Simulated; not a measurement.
# Formation energy of Mn_Si in SiC

Mn on a Si site (Mn_Si) in SiC (F4̄3m), in a supercell of 54 atoms. The energies are r²SCAN results of an electronic-structure code. Formation energies are given with chemical potentials of the pure elements. For Si that is the Si-rich limit. Other conditions shift all charge states alike, by an amount that depends on the compounds of Mn too. The solid line is the lowest formation energy, dotted lines continue each charge state, and the slope is the charge.

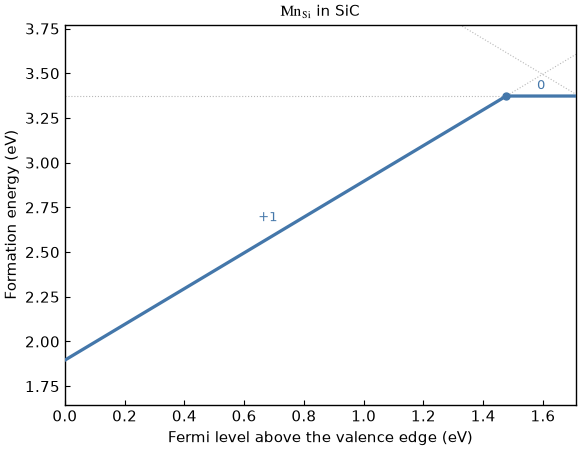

**Which charge state is the lowest with the Fermi level 0.3 eV above the valence edge, and what does the defect cost there?** +1, at 2.20 eV.

**Where is the level ε(+1/0)?** 1.48 eV above the valence edge, which is 0.23 eV below the conduction edge.

**Does it act as a donor or an acceptor when the Fermi level is in the middle of the gap?** As a donor: it is positively charged.

Charge states from +1 to −1 were run. The corrections for finite cell size reach 0.31 eV. The gap is 1.71 eV in r²SCAN, as a rule still less than the measured one. Mn is taken from the pure element. If one of its compounds is more stable under these conditions, the defect costs more, by the same amount in every charge state.

Values given without a source come from calculations.

Measured cost of this study's runs, whether or not they are used above, all on 4 threads of Arm Neoverse V1, shared host:

| run | level | formula | atoms | charge | k-mesh | cutoff | runs | wall time |
| --- | --- | --- | --- | --- | --- | --- | --- | --- |
| relaxation of atoms | r2SCAN | MnSi26C27 | 54 | -1 | 2×2×2 | 500 eV | 1 | 3 min |
| relaxation of atoms | r2SCAN, spin-polarised | MnSi26C27 | 54 | -1 | 2×2×2 | 500 eV | 1 | 8.4 min |
| relaxation of atoms | r2SCAN, spin-polarised | MnSi26C27 | 54 | 0 | 2×2×2 | 500 eV | 1 | 20 min |
| relaxation of atoms | r2SCAN | MnSi26C27 | 54 | +1 | 2×2×2 | 500 eV | 1 | 5.1 min |
| relaxation of atoms | r2SCAN, spin-polarised | MnSi26C27 | 54 | +1 | 2×2×2 | 500 eV | 1 | 6.3 min |
| relaxation of atoms | r2SCAN | SiC | 2 | 0 | 6×6×6 | 500 eV | 1 | 1.1 s |
| SCF, from a saved state | r2SCAN | MnSi26C27 | 54 | -1 | 2×2×2 | 500 eV | 1 | 32 s |
| SCF, from a saved state | r2SCAN, spin-polarised | MnSi26C27 | 54 | 0 | 2×2×2 | 500 eV | 3 | 2.8 to 22 min each |
| SCF and fields at the nuclei, from a saved state | r2SCAN, spin-polarised | MnSi26C27 | 54 | -1 | 2×2×2 | 500 eV | 1 | 58 s |
| SCF and fields at the nuclei, from a saved state | r2SCAN, spin-polarised | MnSi26C27 | 54 | 0 | 2×2×2 | 500 eV | 1 | 64 s |
| SCF, from a saved state | r2SCAN | MnSi26C27 | 54 | +1 | 2×2×2 | 500 eV | 1 | 22 s |
| SCF and fields at the nuclei, from a saved state | r2SCAN, spin-polarised | MnSi26C27 | 54 | +1 | 2×2×2 | 500 eV | 1 | 63 s |
| SCF and bands | r2SCAN | SiC | 2 | 0 | 6×6×6 | 500 eV | 1 | 1.8 s |
| place-levels (post-processing) | r2SCAN | MnSi26C27 | 54 | 0 | – | – | 1 | 0.5 s |

Each time is that of one step. Some steps read the files of earlier runs, which need not all be listed here.
